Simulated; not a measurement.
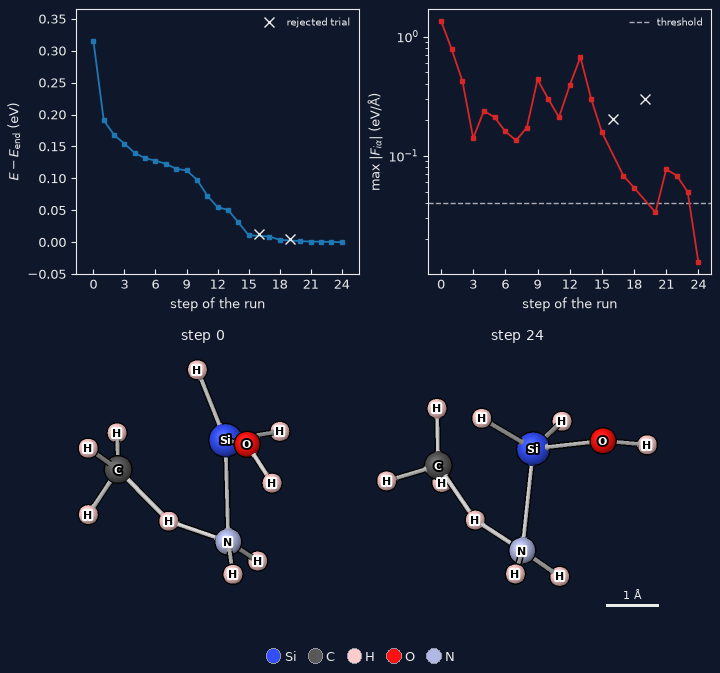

First and last geometry of a constrained relaxation of CH$_{9}$NOSi, with the history of the run. Style: ball-and-stick. Shown at a tilt.

The reaction that was planned forms Si1–N7, C2–H6 and breaks Si1–C2, H6–N7 (atoms numbered from 1 in input order).

These are results of RKS PBE0-D4/def2-SVP, not measurements.

The input:
```yaml
crystal:
  periodic: [false, false, false]
  atoms:
    - {symbol: Si, position_ang: [0.125500, 0.857700, 0.462000]}
    - {symbol: C, position_ang: [-0.240500, -1.357800, 0.776700]}
    - {symbol: H, position_ang: [0.569900, 0.880000, 1.864500]}
    - {symbol: H, position_ang: [-1.049000, 1.737200, 0.458500]}
    - {symbol: O, position_ang: [1.559800, 1.440800, -0.051600]}
    - {symbol: H, position_ang: [-0.413300, -0.801500, -0.498200]}
    - {symbol: N, position_ang: [-0.413900, 0.150600, -1.304600]}
    - {symbol: H, position_ang: [-0.945000, -1.237500, 1.592000]}
    - {symbol: H, position_ang: [-0.577200, -2.253500, 0.236200]}
    - {symbol: H, position_ang: [0.725800, -1.619600, 1.193000]}
    - {symbol: H, position_ang: [1.708500, 1.658300, -0.968100]}
    - {symbol: H, position_ang: [-1.307200, 0.427800, -1.695500]}
    - {symbol: H, position_ang: [0.256700, 0.117600, -2.065000]}
basis:
  gaussian: {orbitals: def2-SVP}
hamiltonian: {xc: pbe0, dispersion: d4}
relax: {f_tol: 0.04, max_steps: 150, escape_saddle: false, constraints: [{distance: [0, 6]}, {distance: [1, 5]}, {distance: [0, 1]}, {distance: [5, 6]}]}
```

Launched with:
```bash
dft run in.yaml --threads 4 --pin off --events-out ev --progress --plain --max-ram 9574MiB
```

Did the run converge, and what did it change?

It converged. The largest move after the best rigid fit is that of H11, 1.77 Å. Largest moves by element: H 1.77 Å, O 0.87 Å, N 0.62 Å, C 0.35 Å, Si 0.32 Å. Near-neighbour distances that change, for instance: Si1–O5 1.631 → 1.695 Å, Si1–H4 1.467 → 1.495 Å, C2–H10 1.084 → 1.106 Å, C2–H8 1.084 → 1.102 Å. Bond angles that change, for instance: H3–Si1–N7 159.9° → 110.2°, H6–C2–H10 123.7° → 96.4°, H3–Si1–H4 103.6° → 130.6°. Among other motions, groups turn about Si1–N7 by about 50°. After 22 accepted moves (24 points after the start) the energy has fallen by 0.315 eV. Largest force component left free by the constraints: 1.4 eV/Å at the start, 0.013 eV/Å at the end. The line search rejected the trial steps at points 16, 19 of the run, counted from 0. The forces were under the threshold at step 20 (counted from 0), but the run went on from there.

Timing: the PBE0-D4/def2-SVP run behind this (13 atoms in its input) took 1.7 min on 4 threads of Intel Xeon at 2.5 GHz. The host was shared, and the program was a development build.
